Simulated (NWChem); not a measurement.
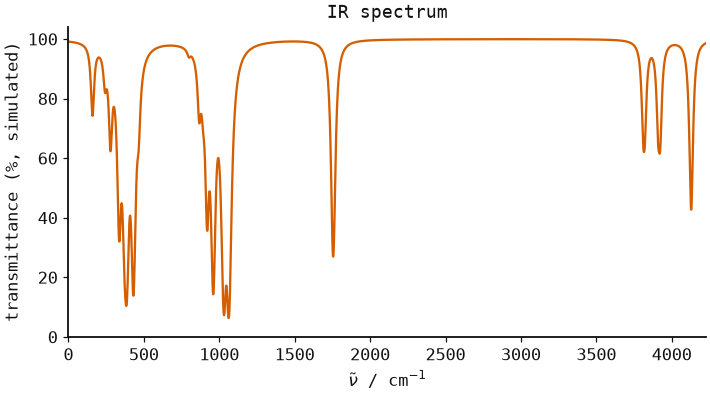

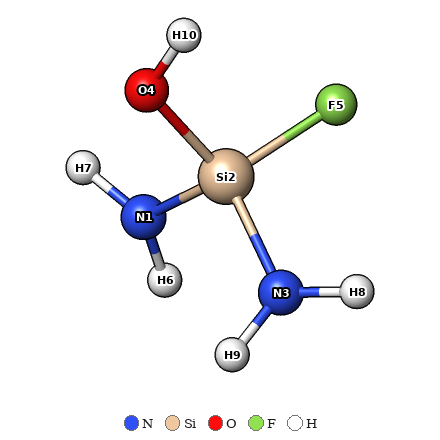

Infrared spectrum of SiN₂H₅OF, SMILES N[Si](N)(O)F. Unscaled harmonic wavenumbers and double-harmonic intensities, HF/6-31G(d), NWChem 7.3.0, at a geometry relaxed at this level, isolated molecule. Lorentzian lines of 24 cm⁻¹ full width. Close modes add up in the curve.

**Which is the highest mode?**

4128.8 cm⁻¹ (119.2 km/mol).

**Which lines are the most intense?**

1062.9 cm⁻¹ (345.0 km/mol), 1031.1 cm⁻¹ (317.4 km/mol) and 430.7 cm⁻¹ (251.5 km/mol).

Caveats: double-zeta basis; Hartree-Fock puts harmonic wavenumbers well above measured bands, often by about a tenth and by far more where static correlation matters.

Cost: the NWChem run behind this (10 atoms in its input) took 4.2 min (wall time) on one thread of Intel Xeon Platinum 8488C (Sapphire Rapids). The command was `nwchem fh5n2osi.nw > fh5n2osi.out`. The host was shared with other jobs, which can slow a run.
